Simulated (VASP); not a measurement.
**TiSe under strain**

Aim: follow the pressure of TiSe through compression, expansion and shear. All runs use PBEsol. Left out of this account: 1 further run (self-consistent run: a reference on another mesh). The start is a cell from a database of measured crystal structures.

Method: PBEsol, no spin polarisation; plane waves and PAW (Ti_sv, Se), in VASP 6.6.1.

**1. Set-up**

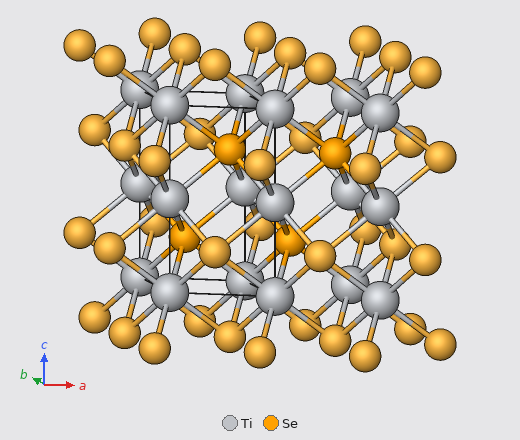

The starting structure, seen slightly off an axis (titanium light grey, selenium orange). 2×1×1 cells are drawn. Some periodic images of atoms are drawn too.

Structure file:

```cif
data_structure
_symmetry_space_group_name_H-M 'P 1'
_symmetry_Int_Tables_number 1
_cell_length_a 3.5590
_cell_length_b 3.5590
_cell_length_c 6.2200
_cell_angle_alpha 90.000
_cell_angle_beta 90.000
_cell_angle_gamma 120.000
_cell_volume 68.23
loop_
_atom_site_label
_atom_site_type_symbol
_atom_site_fract_x
_atom_site_fract_y
_atom_site_fract_z
_atom_site_occupancy
Ti1 Ti 0.00000 0.00000 0.00000 1
Ti2 Ti 0.00000 0.00000 0.50000 1
Se3 Se 0.33333 0.66667 0.25000 1
Se4 Se 0.66667 0.33333 0.75000 1
```

**2. Bands, cell as listed**

Levels along the symmetry lines show where the bands peak and cross; KPOINTS_OPT computes them in the converged potential. PBEsol restores the gradient expansion of exchange and is tuned for the cells of solids.

The input, INCAR:

```
SYSTEM = TiSe
PREC = Accurate
ENCUT = 400
EDIFF = 1E-06
NELM = 100
ISMEAR = -1
SIGMA = 0.05
LREAL = .FALSE.
ALGO = Normal
GGA = PS
NBANDS = 32
LASPH = .TRUE.
LORBIT = 11
LWAVE = .FALSE.
LCHARG = .FALSE.
KPAR = 4
```

The input, POSCAR:

```
TiSe
1.0
    3.5590000000      0.0000000000      0.0000000000
   -1.7795000000      3.0821844121      0.0000000000
    0.0000000000      0.0000000000      6.2200000000
Ti Se
2 2
Direct
    0.0000000000      0.0000000000      0.0000000000
    0.0000000000      0.0000000000      0.5000000000
    0.3333333333      0.6666666667      0.2500000000
    0.6666666667      0.3333333333      0.7500000000
```

The input, KPOINTS:

```
Automatic mesh
0
Gamma
10 10 5
0 0 0
```

The input, KPOINTS_OPT:

```
Line mode
16
Line-mode
Reciprocal
  0.00000000   0.00000000   0.00000000 GAMMA
  0.50000000   0.00000000   0.00000000 M

  0.50000000   0.00000000   0.00000000 M
  0.33333333   0.33333333   0.00000000 K

  0.33333333   0.33333333   0.00000000 K
  0.00000000   0.00000000   0.00000000 GAMMA

  0.00000000   0.00000000   0.00000000 GAMMA
  0.00000000   0.00000000   0.50000000 A

  0.00000000   0.00000000   0.50000000 A
  0.50000000   0.00000000   0.50000000 L

  0.50000000   0.00000000   0.50000000 L
  0.33333333   0.33333333   0.50000000 H

  0.33333333   0.33333333   0.50000000 H
  0.00000000   0.00000000   0.50000000 A

  0.50000000   0.00000000   0.50000000 L
  0.50000000   0.00000000   0.00000000 M

  0.33333333   0.33333333   0.00000000 K
  0.33333333   0.33333333   0.50000000 H
```

The projector-augmented-wave data sets are Ti_sv and Se (PBE family, release 64).

Started as:

```bash
mpirun -np 4 vasp_std
```

What it wrote:

```text
[banner, memory and clock lines left out]
running    4 mpi-ranks, on    1 nodes
 distrk:  each k-point on    1 cores,    4 groups
 distr:  one band on    1 cores,    1 groups

 POSCAR found type information on POSCAR TiSe
 POSCAR found :  2 types and       4 ions
|                                                                             |
|               ----> ADVICE to this user running VASP <----                  |
|                                                                             |
|     You enforced a specific xc type in the INCAR file but a different       |
|     [... a line on the potential file left out ...]
|     I HOPE YOU KNOW WHAT YOU ARE DOING!                                     |
|                                                                             |

 LDA part: xc-table for (Slater+PW92), standard interpolation
 POSCAR, INCAR and KPOINTS ok, starting setup
 FFT: planning ... GRIDC
 FFT: planning ... GRID_SOFT
 FFT: planning ... GRID
 WAVECAR not read
 entering main loop
       N       E                     dE             d eps       ncg     rms          rms(c)
DAV:   1     0.364386372047E+03    0.36439E+03   -0.14234E+04  2696   0.103E+03
DAV:   2     0.534346378051E+01   -0.35904E+03   -0.34195E+03  2808   0.345E+02
DAV:   3    -0.295528068764E+02   -0.34896E+02   -0.34162E+02  3984   0.102E+02
DAV:   4    -0.317115672289E+02   -0.21588E+01   -0.21341E+01  3768   0.210E+01
DAV:   5    -0.317681924689E+02   -0.56625E-01   -0.56620E-01  3456   0.297E+00    0.152E+01
DAV:   6    -0.290367350578E+02    0.27315E+01   -0.84415E+00  3384   0.274E+01    0.410E+00
DAV:   7    -0.289602156574E+02    0.76519E-01   -0.84810E-01  3184   0.828E+00    0.334E+00
DAV:   8    -0.289419501434E+02    0.18266E-01   -0.11231E-01  3520   0.226E+00    0.104E+00
DAV:   9    -0.289372935117E+02    0.46566E-02   -0.16892E-02  3160   0.116E+00    0.330E-01
DAV:  10    -0.289375879649E+02   -0.29445E-03   -0.97459E-04  3840   0.202E-01    0.989E-02
DAV:  11    -0.289375446198E+02    0.43345E-04   -0.26162E-04  3520   0.887E-02    0.327E-02
DAV:  12    -0.289375461583E+02   -0.15384E-05   -0.97595E-06  3224   0.203E-02    0.103E-02
DAV:  13    -0.289375464743E+02   -0.31600E-06   -0.96332E-07  2424   0.926E-03
   1 F= -.28937546E+02 E0= -.28920026E+02  d E =-.350400E-01
 Start KPOINTS_OPT (optional k-point list driver)
k-point batch [1-42\144]
       N       E                     dE             ncg
DAV:   1    -0.185784352871E+04   -0.38754E+05     2688
DAV:   2    -0.168626688207E+05   -0.15005E+05     2808
DAV:   3    -0.183266577613E+05   -0.14640E+04     3960
DAV:   4    -0.184164733615E+05   -0.89816E+02     3688
DAV:   5    -0.184190300323E+05   -0.25567E+01     3392
DAV:   6    -0.184190643843E+05   -0.34352E-01     3448
DAV:   7    -0.184190658740E+05   -0.14897E-02     3456
DAV:   8    -0.184190658800E+05   -0.59717E-05     2736
DAV:   9    -0.184190658802E+05   -0.19151E-06     2112
[...]
k-point batch [127-144\144]
       N       E                     dE             ncg
DAV:   1     0.202229650052E+05   -0.22656E+05     1152
DAV:   2     0.138733766601E+05   -0.63496E+04     1224
DAV:   3     0.132643763710E+05   -0.60900E+03     1712
DAV:   4     0.132313106239E+05   -0.33066E+02     1584
DAV:   5     0.132303523775E+05   -0.95825E+00     1448
DAV:   6     0.132303377837E+05   -0.14594E-01     1440
DAV:   7     0.132303372091E+05   -0.57459E-03     1480
DAV:   8     0.132303372068E+05   -0.23253E-05     1304
DAV:   9     0.132303372067E+05   -0.64218E-07      912
```

Elapsed: 25 s, on 4 MPI ranks of Intel Xeon 6975P-C (Granite Rapids), shared host; peak memory 0.87 GiB; 96 s of CPU time.

The logs omit lines about the potential files and the build; timing stands in the text.

OUTCAR, selected parts (step 2):

```text
ion  position               nearest neighbor table
   1  0.000  0.000  0.000-   3 2.58   4 2.58   4 2.58   3 2.58   4 2.58   3 2.58
   2  0.000  0.000  0.500-   3 2.58   4 2.58   4 2.58   3 2.58   4 2.58   3 2.58
   3  0.333  0.667  0.250-   1 2.58   2 2.58   1 2.58   2 2.58   1 2.58   2 2.58
   4  0.667  0.333  0.750-   1 2.58   2 2.58   1 2.58   2 2.58   1 2.58   2 2.58

  LATTYP: Found a hexagonal cell.
 ALAT       =     3.5590000000
 C/A-ratio  =     1.7476819331

 Subroutine GETGRP returns: Found 24 space group operations
 (whereof 12 operations were pure point group operations)

The static configuration has the point symmetry D_3d.
 The point group associated with its full space group is D_6h.

 Found     42 irreducible k-points:

   k-points           NKPTS =     42   k-points in BZ     NKDIM =     42   number of bands    NBANDS=     32

   dimension x,y,z NGX =    24 NGY =   24 NGZ =   42
   dimension x,y,z NGXF=    48 NGYF=   48 NGZF=   84

   ENCUT  =  400.0 eV  29.40 Ry    5.42 a.u.   5.80  5.80 10.14*2*pi/ulx,y,z

   NELECT =      36.0000    total number of electrons

 k-points in reciprocal lattice and weights: Automatic mesh
   0.00000000  0.00000000  0.00000000       0.002
   0.10000000 -0.00000000  0.00000000       0.012
   0.20000000 -0.00000000  0.00000000       0.012
   0.30000000  0.00000000  0.00000000       0.012
   0.40000000  0.00000000  0.00000000       0.012
   0.50000000 -0.00000000  0.00000000       0.006
   0.10000000  0.10000000  0.00000000       0.012
   0.20000000  0.10000000  0.00000000       0.024
   0.30000000  0.10000000  0.00000000       0.024
[...]
0.40000000  0.20000000  0.40000000       0.024
   0.30000000  0.30000000  0.40000000       0.024

 average (electrostatic) potential at core
       1 -72.4064       2 -72.4064       3 -50.7153       4 -50.7153

 E-fermi :   8.6952

 k-point     1 :       0.0000    0.0000    0.0000
  band No.  band energies     occupation
    ...
     17       7.0552      2.00000
     18       8.2466      1.99975
     19       8.2466      1.99975
     20       8.2712      1.99959
     21       8.2712      1.99959
     22       9.8832      0.00000
     23       9.8832      0.00000
     24      11.0592      0.00000
     25      11.9566      0.00000
     26      12.0580      0.00000
    ...

 k-point     2 :       0.1000   -0.0000    0.0000
  band No.  band energies     occupation
    ...
     17       7.0125      2.00000
     18       8.3812      1.99626
     19       8.5141      1.94800
     20       8.6743      1.20609
     21       8.7473      0.52169
     22       9.8644      0.00000
     23       9.9638      0.00000
     24      11.0540      0.00000
     25      11.7934      0.00000
     26      12.4752      0.00000
    ...

 k-point     3 :       0.2000   -0.0000    0.0000
  band No.  band energies     occupation
    ...
     14       4.4934      2.00000
     15       5.2175      2.00000
     16       5.9654      2.00000
     17       7.0376      2.00000
     18       8.6855      1.09724
     19       8.8358      0.11340
     20       8.9594      0.01010
     21       9.4120      0.00000
     22       9.8250      0.00000
     23      10.5132      0.00000
    ...

  Total       -1.6115226     -1.6115226      2.4300221     -0.0000000      0.0000000      0.0000000
  in kB      -37.8416430    -37.8416430     57.0615837     -0.0000000      0.0000000      0.0000000
  external PRESSURE =      -6.2072341 kB  Pullay stress =       0.0000000 kB

  energy-cutoff  :      400.00
  volume of cell :       68.23
      direct lattice vectors                 reciprocal lattice vectors
     3.559000000  0.000000000  0.000000000     0.280977803  0.162222610  0.000000000
    -1.779500000  3.082184412  0.000000000     0.000000000  0.324445220  0.000000000
     0.000000000  0.000000000  6.220000000     0.000000000  0.000000000  0.160771704

 POSITION                                       TOTAL-FORCE (eV/Angst)
 -----------------------------------------------------------------------------------
      0.00000      0.00000      0.00000         0.000000      0.000000     -0.000000
      0.00000      0.00000      3.11000         0.000000      0.000000     -0.000000
     -0.00000      2.05479      1.55500        -0.000000      0.000000      0.000000
      1.77950      1.02739      4.66500         0.000000      0.000000     -0.000000
 -----------------------------------------------------------------------------------
    total drift:                               -0.000000      0.000000      0.000000

  FREE ENERGIE OF THE ION-ELECTRON SYSTEM (eV)
  ---------------------------------------------------
  free  energy   TOTEN  =       -28.9375464743 eV

  energy  without entropy=      -28.9025065113  energy(sigma->0) =      -28.92002649

 total charge
# of ion       s       p       d       tot
------------------------------------------
    1        2.147   6.115   2.044  10.306
    2        2.147   6.115   2.044  10.306
    3        1.429   2.461   0.087   3.977
    4        1.429   2.461   0.087   3.977
--------------------------------------------------
tot          7.152  17.151   4.263  28.566

[... 3 further parts left out ...]
```

This run has no spin polarisation, although Ti can carry a moment. Spin-orbit coupling is off here; it would split degenerate levels. The PAW data sets were made with PBE, which is usual practice but a small mismatch for other functionals.

This step gave:

| Property | Result |
| --- | --- |
| SCF cycles | 13 |
| electrons | 36 |
| bands | 32 |
| irreducible k-points | 42 |
| symmetry operations | 24 |
| free energy (TOTEN) | -28.94 eV |
| energy at zero smearing | -28.92 eV |
| Fermi energy | 8.695 eV |
| pressure | -0.6207 GPa |
| metallic | yes |

The electronic bands at the labelled points (eV, zero at the Fermi level; # counts the bands kept):

| point | #5 | #6 | #7 | #8 | #9 | #10 | #11 | #12 |
| --- | --- | --- | --- | --- | --- | --- | --- | --- |
| Γ | -1.89 | -1.64 | -1.64 | -0.45 | -0.45 | -0.42 | -0.42 | 1.19 |
| M | -4.46 | -3.36 | -2.04 | -0.28 | 0.69 | 1.11 | 1.30 | 1.43 |
| K | -4.94 | -4.51 | 0.15 | 0.36 | 0.36 | 0.52 | 0.52 | 1.49 |
| Γ | -1.89 | -1.64 | -1.64 | -0.45 | -0.45 | -0.42 | -0.42 | 1.19 |
| A | -3.38 | -3.38 | 0.11 | 0.11 | 0.11 | 0.11 | 0.13 | 0.13 |
| L | -3.98 | -3.98 | -1.05 | -1.05 | 1.23 | 1.23 | 1.45 | 1.45 |
| H | -4.65 | -4.65 | -0.29 | -0.29 | 0.80 | 0.80 | 1.47 | 1.47 |
| A | -3.38 | -3.38 | 0.11 | 0.11 | 0.11 | 0.11 | 0.13 | 0.13 |
| jump to L | -3.98 | -3.98 | -1.05 | -1.05 | 1.23 | 1.23 | 1.45 | 1.45 |
| M | -4.46 | -3.36 | -2.04 | -0.28 | 0.69 | 1.11 | 1.30 | 1.43 |
| jump to K | -4.94 | -4.51 | 0.15 | 0.36 | 0.36 | 0.52 | 0.52 | 1.49 |
| H | -4.65 | -4.65 | -0.29 | -0.29 | 0.80 | 0.80 | 1.47 | 1.47 |

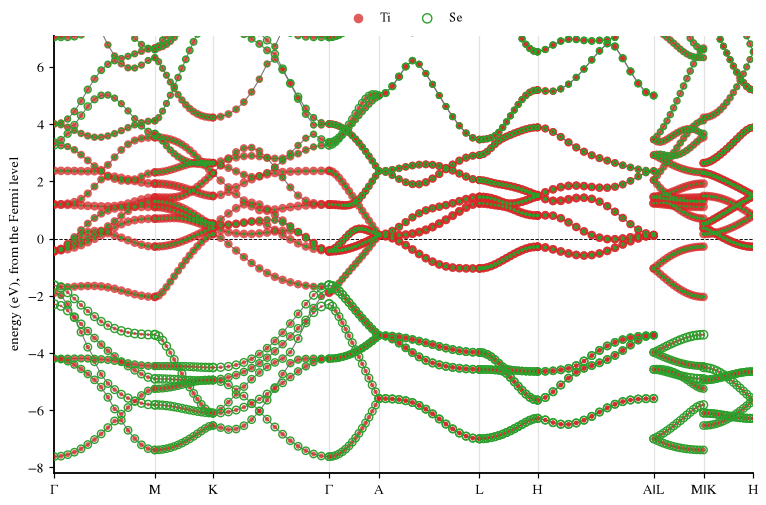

Electronic bands along the path; dots are coloured as in the legend, and their area grows with the weight.

There is no gap at this level.

(Continued in part 2 of 4.)

[Lines on the potential files, build, host, timing and source positions are cut from VASP's logs without a mark.]

[Logs are printed without paths, hosts, clocks, repeated set-up lines and the standing remarks that a program may print on its own settings, such as how far it seeks lower states.]

[Hosts, paths, dates, database ids (printed as entryN), source tags and the programs' standing remarks are cut or masked in the printed files.]

[A measured line is paired with the nearest computed mode of its activity, which favours agreement.]

[In band tables of VASP the shares of atoms and orbitals are scaled to a sum of 1 inside the atoms' spheres.]
